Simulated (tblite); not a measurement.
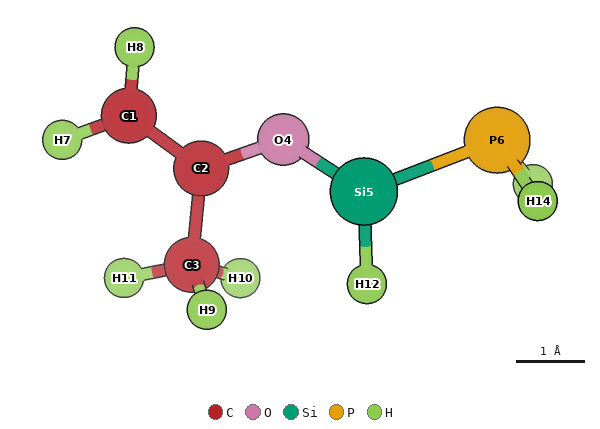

**Figure 1.** The input geometry (ball-and-stick view, seen at a tilt; atoms are numbered from 1 in the order of the input). Bond lengths as drawn: C–C 1.33 to 1.51 Å, C–H 1.08 to 1.09 Å, C–O 1.32 Å, H–P 1.37 to 1.38 Å, H–Si 1.51 Å, O–Si 1.71 Å and P–Si 2.25 Å.

**C3H8OPSi (charge −1): saddle-point search**

- system: C3H8OPSi, charge −1
- method: GFN2-xTB saddle search (eigenvector following) and harmonic vibrations, gas phase (tblite 0.8.0)

Output:
```
step      E/eV     max force
  0    -517.21526   0.1512
  1    -517.21297   0.0786
  2    -517.20843   0.1521
  3    -517.21182   0.0667
  4    -517.20964   0.0643
  5    -517.20669   0.0800
  6    -517.20547   0.0773
  7    -517.20392   0.1233
  8    -517.20349   0.1935
  9    -517.20487   0.2371
 10    -517.21112   0.3199
 11    -517.21802   0.1875
 12    -517.22319   0.3054
 13    -517.23439   0.2662
 14    -517.24505   0.2317
 15    -517.25699   0.2151
 16    -517.26945   0.1863
 17    -517.28168   0.2878
 18    -517.29267   0.3856
 19    -517.30488   0.4267
 20    -517.31828   0.2819
 21    -517.33123   0.1947
 22    -517.34159   0.2663
 23    -517.34833   0.3771
 24    -517.35783   0.3088
 25    -517.36830   0.3915
 26    -517.37541   0.2233
 27    -517.38030   0.2258
 28    -517.38212   0.2257
 29    -517.38347   0.1415
 30    -517.38330   0.3393
 31    -517.38361   0.0624
 32    -517.38242   0.0383
 33    -517.37866   0.0866
 34    -517.38173   0.0394
 35    -517.38145   0.0335
 36    -517.38045   0.0235
 37    -517.37896   0.0643
 38    -517.37999   0.0146
 39    -517.37932   0.0214
 40    -517.37881   0.0273
 41    -517.37849   0.0190
 42    -517.37821   0.0415
 43    -517.37838   0.0105
 44    -517.37828   0.0145
 45    -517.37826   0.0182
 46    -517.37833   0.0128
 47    -517.37859   0.0217
 48    -517.37878   0.0208
 49    -517.37883   0.0097
 50    -517.37884   0.0022
lowest wavenumbers (cm-1): -62.9 34.1 133.2 162.3 190.2 203.8
```

Trajectory as extended XYZ (Å, eV, eV/Å), 8 of the 12 frames kept, from step=0 to step=50:
```
14
Properties=species:S:1:pos:R:3:forces:R:3 step=0 energy=-517.21526
C    -1.6509    1.4832   -1.1357   -0.0610   0.0970  -0.0690
C    -0.9167    0.5380   -0.5444    0.0940  -0.0940   0.0720
C    -1.5573   -0.7263   -0.0272   -0.0090   0.0170   0.0010
O     0.3858    0.6545   -0.3917   -0.0320  -0.0030   0.0140
Si    1.2942    0.3891    1.0363   -0.0120  -0.0360   0.0220
P     3.3716   -0.1339    0.3618   -0.0060   0.0250  -0.0080
H    -2.7125    1.3630   -1.2732    0.0340   0.0020  -0.0170
H    -1.2095    2.3987   -1.4891    0.0140  -0.0240  -0.0010
H    -1.5327   -0.7170    1.0609   -0.0130   0.0110   0.0080
H    -0.9877   -1.5887   -0.3694   -0.0080   0.0020   0.0160
H    -2.5863   -0.8112   -0.3692   -0.0060   0.0060   0.0020
H     0.8379   -0.9978    1.4263    0.0170  -0.0590  -0.0310
H     3.5921   -1.4552    0.0415   -0.0360   0.0210   0.0030
H     3.6721   -0.3964    1.6730    0.0230   0.0340  -0.0130
14
Properties=species:S:1:pos:R:3:forces:R:3 step=9 energy=-517.20487
C    -1.6890    1.4769   -1.1260    0.0250  -0.0600   0.0320
C    -0.8948    0.6274   -0.4588    0.0710   0.0590  -0.0250
C    -1.3928   -0.7470   -0.0793    0.0200  -0.0100  -0.0180
O     0.3361    0.9629   -0.1184   -0.2200  -0.0880   0.0090
Si    1.3662    0.5202    1.1754    0.0150  -0.0130  -0.0600
P     3.1999   -0.3476    0.1581   -0.0020   0.0460   0.0500
H    -2.6930    1.2033   -1.4156    0.1270   0.0290   0.0340
H    -1.3467    2.4614   -1.3954   -0.0150  -0.0250   0.0010
H    -1.5672   -0.7859    0.9967    0.0050  -0.0090  -0.0420
H    -0.6323   -1.4894   -0.3280   -0.0680   0.0510   0.0270
H    -2.3189   -0.9845   -0.6039    0.0700   0.0320   0.0370
H     0.7617   -0.7857    1.6431    0.0060  -0.0180  -0.0170
H     3.0452   -1.7148    0.1685   -0.0190  -0.0020   0.0420
H     3.8256   -0.3972    1.3836   -0.0160   0.0090  -0.0700
14
Properties=species:S:1:pos:R:3:forces:R:3 step=13 energy=-517.23439
C    -1.6459    1.4755   -1.1477    0.0350  -0.0780   0.0530
C    -0.8996    0.6484   -0.4016    0.0390   0.0970  -0.0320
C    -1.3895   -0.7393   -0.0776    0.0010   0.0040   0.0050
O     0.2709    1.0279    0.0773   -0.1390  -0.0690  -0.0060
Si    1.3553    0.4325    1.2575    0.0080   0.0270  -0.0380
P     3.0987   -0.3948    0.0458    0.0750  -0.1410   0.2130
H    -2.6070    1.1753   -1.5357    0.0880   0.0170   0.0370
H    -1.3062    2.4675   -1.3868    0.0040   0.0160  -0.0020
H    -1.5868   -0.8161    0.9913   -0.0090   0.0000   0.0010
H    -0.6163   -1.4635   -0.3294    0.0050  -0.0130  -0.0090
H    -2.2965   -0.9690   -0.6321   -0.0100   0.0030  -0.0040
H     0.7501   -0.9066    1.6226   -0.0150  -0.0150  -0.0170
H     2.9229   -1.7243    0.3889    0.0560   0.1640   0.0040
H     3.9498   -0.2135    1.1275   -0.1380  -0.0110  -0.2070
14
Properties=species:S:1:pos:R:3:forces:R:3 step=22 energy=-517.34159
C    -1.4740    1.4800   -1.1736    0.0230  -0.0150   0.0270
C    -0.9069    0.6401   -0.3004   -0.0110   0.0180  -0.0130
C    -1.4882   -0.7294   -0.0580    0.0110   0.0120  -0.0130
O     0.1527    0.9980    0.4039   -0.0260  -0.0160  -0.0150
Si    1.3098    0.2049    1.3735    0.0020  -0.0180   0.0060
P     2.8891   -0.5665   -0.0570    0.1510  -0.0780   0.2050
H    -2.3561    1.2044   -1.7270    0.0150   0.0110   0.0090
H    -1.0607    2.4565   -1.3605   -0.0040  -0.0200   0.0140
H    -1.7590   -0.8282    0.9935    0.0080  -0.0010  -0.0140
H    -0.7355   -1.4847   -0.2829   -0.0180   0.0170  -0.0080
H    -2.3659   -0.8953   -0.6796    0.0090   0.0060   0.0010
H     0.6877   -1.1646    1.5790    0.0030   0.0120  -0.0020
H     3.2216   -1.5712    0.8380   -0.0090   0.1640  -0.0930
H     3.8854    0.2558    0.4513   -0.1560  -0.0900  -0.1040
14
Properties=species:S:1:pos:R:3:forces:R:3 step=27 energy=-517.38030
C    -1.4925    1.5154   -1.1302    0.0050  -0.0240   0.0160
C    -0.8922    0.6520   -0.3038    0.0150   0.0360   0.0060
C    -1.4250   -0.7448   -0.1246    0.0120   0.0000   0.0010
O     0.1667    1.0112    0.4039   -0.0540  -0.0230  -0.0250
Si    1.3145    0.2280    1.3941   -0.0040   0.0010  -0.0120
P     2.7789   -0.7786   -0.0071    0.1400  -0.0080   0.1770
H    -2.3728    1.2434   -1.6897    0.0400   0.0060   0.0200
H    -1.1093    2.5114   -1.2691   -0.0040   0.0060   0.0060
H    -1.7038   -0.8959    0.9184    0.0030  -0.0060  -0.0070
H    -0.6417   -1.4613   -0.3707    0.0080   0.0040  -0.0020
H    -2.2901   -0.9169   -0.7619    0.0110   0.0000  -0.0070
H     0.6246   -1.0784    1.7436   -0.0060   0.0060   0.0090
H     3.3014   -1.4936    1.0590   -0.0580   0.1100  -0.1320
H     3.7414    0.2080    0.1380   -0.1080  -0.1080  -0.0500
14
Properties=species:S:1:pos:R:3:forces:R:3 step=36 energy=-517.38045
C    -1.3941    1.4967   -1.1579    0.0000  -0.0090   0.0080
C    -0.8874    0.6233   -0.2818    0.0060   0.0130   0.0020
C    -1.5097   -0.7348   -0.0900    0.0080   0.0000  -0.0010
O     0.1520    0.9395    0.4709   -0.0190  -0.0070  -0.0120
Si    1.2860    0.1160    1.4408    0.0000   0.0040  -0.0050
P     2.7990   -0.7573    0.0055    0.0020   0.0000   0.0150
H    -2.2605    1.2620   -1.7532    0.0140   0.0010   0.0090
H    -0.9430    2.4629   -1.3041   -0.0060   0.0010   0.0040
H    -1.7871   -0.8621    0.9563    0.0030  -0.0040  -0.0050
H    -0.7782   -1.5027   -0.3391    0.0070   0.0040   0.0000
H    -2.3891   -0.8528   -0.7199    0.0100  -0.0020  -0.0040
H     0.6258   -1.2308    1.6820   -0.0020   0.0080   0.0090
H     3.4757   -1.3167    1.0661   -0.0120   0.0040  -0.0110
H     3.6105    0.3569    0.0245   -0.0110  -0.0150  -0.0090
14
Properties=species:S:1:pos:R:3:forces:R:3 step=40 energy=-517.37881
C    -1.4249    1.5065   -1.1518    0.0010  -0.0100   0.0080
C    -0.8868    0.6196   -0.3075    0.0080   0.0150   0.0020
C    -1.5176   -0.7315   -0.0957    0.0050   0.0000   0.0000
O     0.1939    0.9161    0.3908   -0.0220  -0.0080  -0.0140
Si    1.2882    0.1052    1.4150    0.0010   0.0050  -0.0060
P     2.8499   -0.7757    0.0393   -0.0060  -0.0030   0.0070
H    -2.3219    1.2870   -1.7060    0.0140   0.0010   0.0100
H    -0.9703    2.4689   -1.3111   -0.0050   0.0010   0.0020
H    -1.7778   -0.8492    0.9562    0.0020  -0.0030  -0.0050
H    -0.7981   -1.5081   -0.3521    0.0050   0.0020   0.0000
H    -2.4094   -0.8449   -0.7089    0.0080  -0.0020  -0.0020
H     0.6248   -1.2406    1.6479   -0.0010   0.0060   0.0060
H     3.5052   -1.3032    1.1286   -0.0060   0.0000  -0.0040
H     3.6449    0.3497    0.0555   -0.0030  -0.0050  -0.0050
14
Properties=species:S:1:pos:R:3:forces:R:3 step=50 energy=-517.37884
C    -1.5038    1.5333   -1.1194    0.0010  -0.0010   0.0010
C    -0.8851    0.6129   -0.3702    0.0000   0.0020  -0.0010
C    -1.5137   -0.7334   -0.1227    0.0000   0.0000   0.0000
O     0.2818    0.8652    0.1859   -0.0010  -0.0010  -0.0010
Si    1.2993    0.1266    1.3378    0.0000   0.0000  -0.0010
P     2.9368   -0.8314    0.1156    0.0000   0.0000   0.0010
H    -2.4624    1.3420   -1.5700    0.0000   0.0000   0.0000
H    -1.0574    2.4956   -1.2999    0.0000   0.0000   0.0000
H    -1.7427   -0.8374    0.9376    0.0000   0.0000   0.0000
H    -0.8055   -1.5161   -0.3909    0.0000   0.0000   0.0000
H    -2.4249   -0.8498   -0.7057    0.0000   0.0000   0.0000
H     0.6235   -1.2036    1.6131    0.0000   0.0000   0.0000
H     3.5185   -1.2952    1.2733    0.0000   0.0000  -0.0010
H     3.7357    0.2913    0.1154    0.0000   0.0000   0.0000
```

The run was set up as follows.

The input:
```
{"job": {"xc": "GFN2-xTB", "basis": "xTB", "kind": "saddle"}, "charge": -1, "multiplicity": 1}
C     -1.650932     1.483199    -1.135743
C     -0.916731     0.537995    -0.544405
C     -1.557334    -0.726264    -0.027168
O      0.385831     0.654518    -0.391696
Si     1.294194     0.389088     1.036286
P      3.371586    -0.133885     0.361800
H     -2.712471     1.362955    -1.273156
H     -1.209509     2.398691    -1.489097
H     -1.532707    -0.717033     1.060923
H     -0.987664    -1.588749    -0.369448
H     -2.586283    -0.811174    -0.369198
H      0.837877    -0.997776     1.426340
H      3.592074    -1.455197     0.041531
H      3.672070    -0.396366     1.673033
```

The first line tells a small driver script what to run in tblite; the rest is the geometry in Å.

Launched with:
```bash
OMP_NUM_THREADS=1 python <driver script> task.json out
```

Key numbers:

```tsv
quantity	value
outcome	converged
total energy	−517.3788 eV
point group	C1
hardware	1 CPU thread, shared host
wall time	8.4 s
peak memory	0.2 GiB
```

Hardware used: one thread of Arm Neoverse V1. The machine was shared with other jobs.
